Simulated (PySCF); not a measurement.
Run report: C4H6BNO2, NMR shielding calculation

The run: NMR shielding calculation of C4H6BNO2. Method and program: GIAO HCTH407/6-31G NMR shielding, non-relativistic, IEF-PCM acetone (PySCF 2.14.0).

The geometry comes from this level: GFN2-xTB. It belongs to a series of runs on one base structure; here: solvent acetone; HCTH407/6-31G. Figures and captions count atoms from 1; the log counts them from 0 in places.

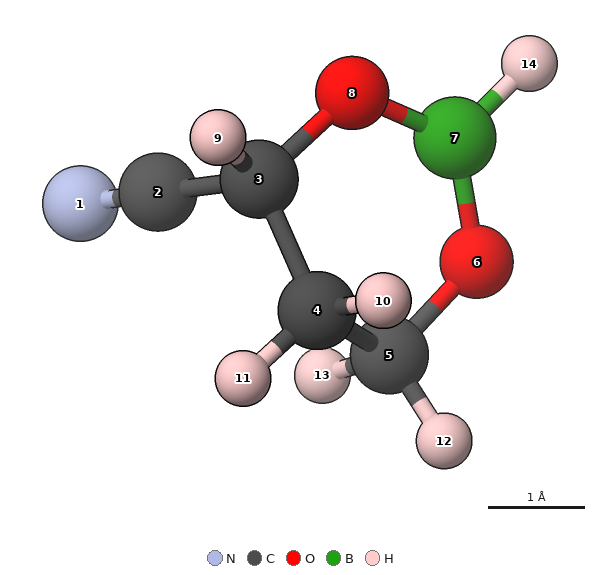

Figure 1. The input geometry (ball-and-stick view, seen at a tilt; atoms are numbered from 1 in the order of the input). Bond lengths as drawn: B–H 1.17 Å, B–O 1.35 to 1.36 Å, C–C 1.46 to 1.54 Å, C–H 1.09 to 1.10 Å, C–N 1.14 Å and C–O 1.41 to 1.42 Å.

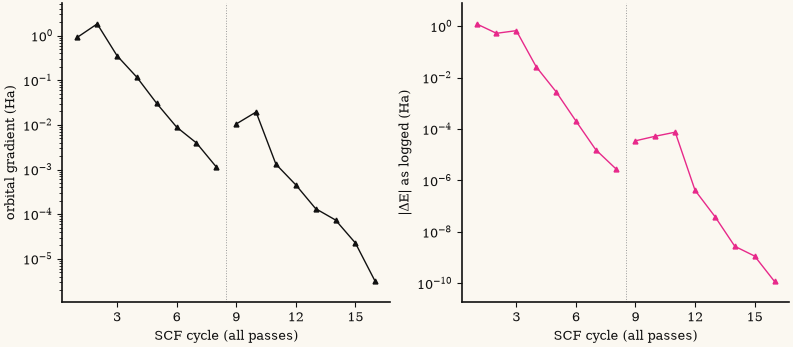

Figure 2. Convergence of the self-consistent field: orbital gradient and size of the energy change against the SCF cycle. The dotted line marks the change from a coarse to the final integration grid. The first 8 cycles use a coarse grid, the final grid takes over at cycle 9, and the field converges after 16 cycles in all.

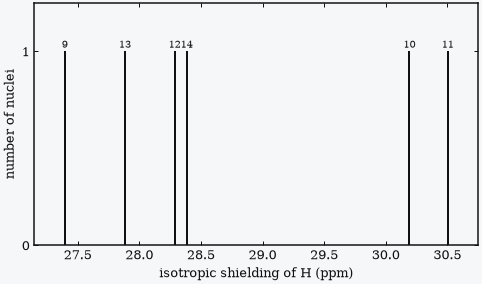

Figure 3. Isotropic shieldings of the hydrogen nuclei in this fixed geometry, labelled by atom number; shielding grows to the right, so chemical shift grows to the left. The least shielded is H9 (27.4 ppm), the most shielded H11 (30.5 ppm).

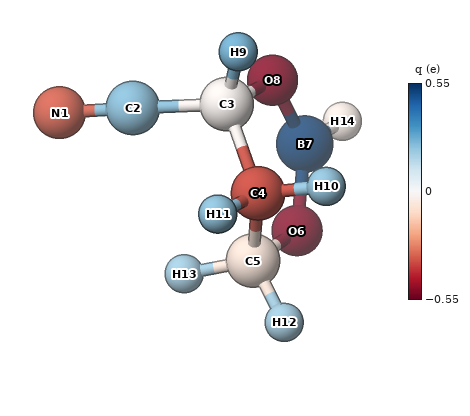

Figure 4. Mulliken charges, as the colour of each atom (ball-and-stick view, seen at a tilt; atoms are numbered from 1 in the order of the input; Mulliken charges depend strongly on the basis). By element: N −0.33, C −0.35 to +0.24, O −0.51, B +0.53 and H −0.05 to +0.25 e.

These pictures come from the run below.

The input:
```
{"job": {"kind": "nmr", "xc": "HCTH407", "basis": "6-31G", "solvent": "acetone", "pop": true}, "charge": 0, "multiplicity": 1}
N     -1.530814     2.087427    -1.374949
C     -1.177934     1.473403    -0.478657
C     -0.700499     0.674375     0.640459
C     -0.705465    -0.813597     0.249306
C      0.381323    -1.040649    -0.802227
O      1.630507    -0.536598    -0.375392
B      1.683527     0.488590     0.494874
O      0.593637     1.103703     1.020748
H     -1.366372     0.854409     1.498414
H     -0.476906    -1.402150     1.140487
H     -1.681712    -1.105131    -0.138167
H      0.514774    -2.110163    -0.994758
H      0.105694    -0.545313    -1.742512
H      2.729561     0.871220     0.840207
```

The first line tells a small driver script what to run in PySCF; the rest is the geometry in Å.

Launch command:
```bash
OMP_NUM_THREADS=1 python <driver script> task.json out
```

The program's output:
```
coarse grid: 12384 points
cycle   1  E = -385.8578901102  dE =  1.232e+00  |g| = 9.177e-01  |ddm| = 3.914e+00
cycle   2  E = -385.3278336900  dE =  5.301e-01  |g| = 1.835e+00  |ddm| = 2.604e+00
cycle   3  E = -385.9993473703  dE = -6.715e-01  |g| = 3.550e-01  |ddm| = 1.853e+00
cycle   4  E = -386.0257802851  dE = -2.643e-02  |g| = 1.168e-01  |ddm| = 3.533e-01
cycle   5  E = -386.0286117184  dE = -2.831e-03  |g| = 3.028e-02  |ddm| = 1.304e-01
cycle   6  E = -386.0288176209  dE = -2.059e-04  |g| = 8.941e-03  |ddm| = 3.470e-02
cycle   7  E = -386.0288332920  dE = -1.567e-05  |g| = 3.940e-03  |ddm| = 1.115e-02
cycle   8  E = -386.0288361962  dE = -2.904e-06  |g| = 1.141e-03  |ddm| = 4.111e-03
final grid: 121680 points
cycle   9  E = -385.9534888903  dE = -3.490e-05  |g| = 1.050e-02  |ddm| = 3.453e-02
cycle  10  E = -385.9534362793  dE =  5.261e-05  |g| = 1.946e-02  |ddm| = 2.371e-02
cycle  11  E = -385.9535118046  dE = -7.553e-05  |g| = 1.319e-03  |ddm| = 1.606e-02
cycle  12  E = -385.9535122178  dE = -4.132e-07  |g| = 4.547e-04  |ddm| = 1.728e-03
cycle  13  E = -385.9535122573  dE = -3.952e-08  |g| = 1.332e-04  |ddm| = 4.674e-04
cycle  14  E = -385.9535122601  dE = -2.755e-09  |g| = 7.417e-05  |ddm| = 1.552e-04
cycle  15  E = -385.9535122612  dE = -1.144e-09  |g| = 2.269e-05  |ddm| = 7.265e-05
cycle  16  E = -385.9535122614  dE = -1.180e-10  |g| = 3.117e-06  |ddm| = 2.408e-05
converged SCF energy = -385.9535122614

GIAO shielding tensors (ppm)
atom      isotropic    diamagn.    paramagn.     s11        s22        s33       span
  0 N       23.081     339.102    -316.021   -111.611   -106.134    286.990    398.601
  1 C       84.918     265.187    -180.269    -19.997    -15.975    290.726    310.723
  2 C      138.532     241.624    -103.092    121.283    131.029    163.283     42.001
  3 C      164.447     247.146     -82.699    155.341    166.105    171.894     16.553
  4 C      138.404     243.257    -104.853    117.401    125.012    172.801     55.400
  5 O      203.290     397.381    -194.091     74.505    190.510    344.854    270.349
  6 B       94.562     196.592    -102.030     81.809     91.323    110.553     28.744
  7 O      204.760     396.485    -191.724     90.018    188.910    335.354    245.336
  8 H       27.395      27.332       0.063     24.270     25.257     32.658      8.388
  9 H       30.192      29.846       0.346     26.331     28.118     36.128      9.797
 10 H       30.503      29.588       0.915     26.877     28.383     36.249      9.372
 11 H       28.286      28.998      -0.712     23.676     27.407     33.776     10.099
 12 H       27.883      29.677      -1.794     24.678     26.366     32.606      7.928
 13 H       28.384      30.261      -1.877     25.530     27.241     32.381      6.851
```

Key numbers:

| quantity | value |
| --- | --- |
| outcome | converged |
| total energy | −385.953512 hartree |
| HOMO | −7.29 eV |
| LUMO | −0.86 eV |
| dipole moment | 5.06 D |
| isotropic shielding, N | 23.1 ppm |
| isotropic shielding, C | 84.9 to 164.4 ppm |
| isotropic shielding, O | 203.3 to 204.8 ppm |
| isotropic shielding, B | 94.6 ppm |
| isotropic shielding, H | 27.4 to 30.5 ppm |
| hardware | 1 CPU thread, shared host |
| wall time | 9.8 s |
| peak memory | 0.7 GiB |

Notes:

Settings chosen away from the usual ones: solvent acetone; HCTH407/6-31G.

Hardware used: one thread of Arm Neoverse V1. The machine was shared with other jobs.
